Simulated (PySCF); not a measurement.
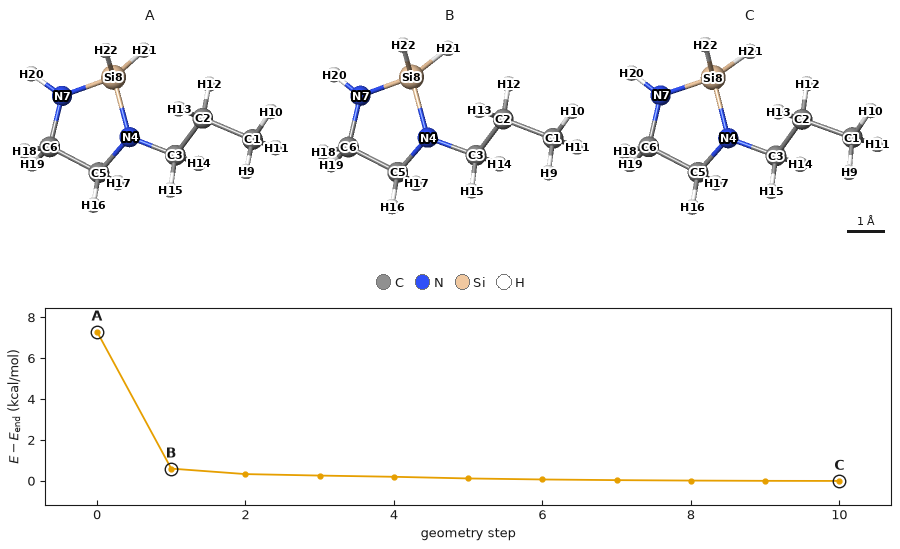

Frames of a relaxation of C₅H₁₄N₂Si, marked on the history of the run. A ball-and-stick model, seen at a tilt.

The start comes from GFN2-xTB. Its atoms were then displaced at random by about 0.01 Å.

Method: PySCF, PBE0-D3(BJ)/def2-SVP geometry optimisation, gas phase. 

**Describe the path.**

The largest moves after the best rigid fit, 0.18 Å, are those of H21 and H22. Largest moves by element: H 0.18 Å, C 0.06 Å, N 0.05 Å, Si 0.03 Å. Some distances before and after: C3–N4 1.388 → 1.439 Å, C1–H9 1.055 → 1.102 Å, Si8–H21 1.461 → 1.502 Å, C1–C2 1.552 → 1.519 Å. Among the angles between lasting bonds that change: N7–Si8–H21 105.3° → 112.9°, H21–Si8–H22 113.3° → 105.8°, N4–Si8–H22 107.0° → 113.3°. After 10 geometry steps the energy has fallen by 7.30 kcal/mol. From step 0 to 1: H20 moves most (0.27 Å), energy −6.70 kcal/mol. From step 1 to 10: H20 moves most (0.23 Å), energy −0.60 kcal/mol.

```
step  E − E(0), kcal/mol
   0                0.00
   1               -6.70
   2               -6.97
   3               -7.04
   4               -7.10
   5               -7.18
   6               -7.23
   7               -7.26
   8               -7.29
   9               -7.30
  10               -7.30
```

Run time: the PBE0-D3(BJ)/def2-SVP geometry optimisation behind this (22 atoms in its input) took 94 s of wall time on one thread of AMD EPYC 9R45, with a peak memory of 0.79 GiB. The host was shared with other jobs, which can slow a run.
